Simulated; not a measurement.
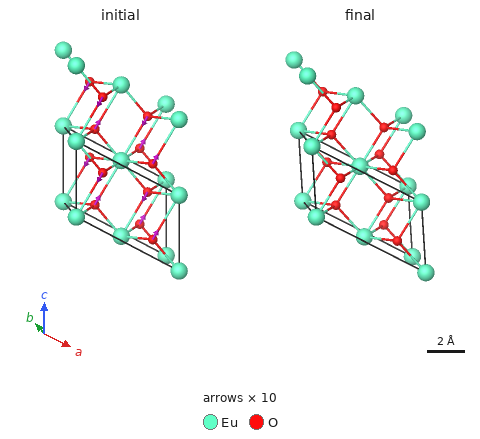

The structure of solid EuO2 (built on the CdI2 type) before (left) and after (right) a relaxation, at one scale. The purple arrows give the displacements (the part carried along by the change of the cell is left out), magnified 10 times.

Style: ball-and-stick. Shown: the conventional cell (2 times the calculation's cell), repeated 1 × 1 × 2 with one cell outlined, slightly off an axis. Lengths and directions refer to the drawn axes.

Case: volume 15.793 Å^3/atom.

These are results of DFT PBE+U, scalar-relativistic, plane waves, PAW, not measurements.

The input:
```yaml
crystal:
  lattice:
    - [3.8452221035, 0.0, 0.0]
    - [-1.9226110517, 3.244219908, 0.6965780636]
    - [0.0, 1.2975658503, 4.0766278702]
  atoms:
    - { symbol: Eu, position: [0.0, 0.0, 0.0], spin: 6.51 }
    - { symbol: O, position: [0.2563649415, 0.512729883, 0.2327614918] }
    - { symbol: O, position: [0.7436350585, 0.487270117, 0.7672385082] }
basis:
  ecutwfc: 420
  ecutrho_ratio: 4
kpoints:
  mp_grid: { grid: [10, 10, 6] }
hamiltonian:
  xc: pbe
  hubbard:
    sites:
      - { species: Eu, l: f, u_eff: 6.0, starting_ns: start.occupation_matrices }
    ns_hold: { iters: 6 }
scf:
  occupations: { method: gaussian, width: 0.05 }
  lower_state_search: light
output:
  forces: true
  stress: true
  eigenvalues: true
  populations: true
magnetization:
  spin_polarized: true
relax:
  f_tol: 0.02
  max_steps: 40
  cell: { stress_tol: 0.2, fix: [volume] }
```

Launched with:
```bash
dft run input.yaml --threads 2 --pin off --max-ram 2662MiB --backend cpu --events-out ev --progress --plain --runs-dir out
```

Describe what moved and what it gained.

The run was cut off at its time limit before the relaxation converged, so the last structure is only a point on the way. The largest moves relative to the cell, 0.064 Å, are those of O2 and O3. O2 goes along [−1 0 −3]. Eu stays in place. The drawn cell changes at constant volume: a 6.636 → 7.022 Å (+5.8 %), b 3.845 → 3.998 Å (+4.0 %), c 4.278 → 4.004 Å (−6.4 %), β 119.8° → 122.5°. Near-neighbour distances that change, for instance: Eu1–O2 2.850 → 2.531 Å, Eu1–O2 (another image) 2.388 → 2.486 Å, Eu1–O2 (another image) 2.360 → 2.453 Å. Bond angles that change, for instance: Eu1–O2–Eu1 110.1° → 106.9°, Eu1–O2–Eu1 107.7° → 109.8°. The space group stays C2/m (No. 12). The energy falls by 31.1 meV per atom in 3 geometry steps. The largest force component goes from 0.35 to 0.048 eV/Å. Pressure: −5.57 GPa at the start and −10.85 GPa at the end. Cost: 4.3 min on 2 threads of Arm Neoverse V2 (shared host), peak memory 1.1 GiB.
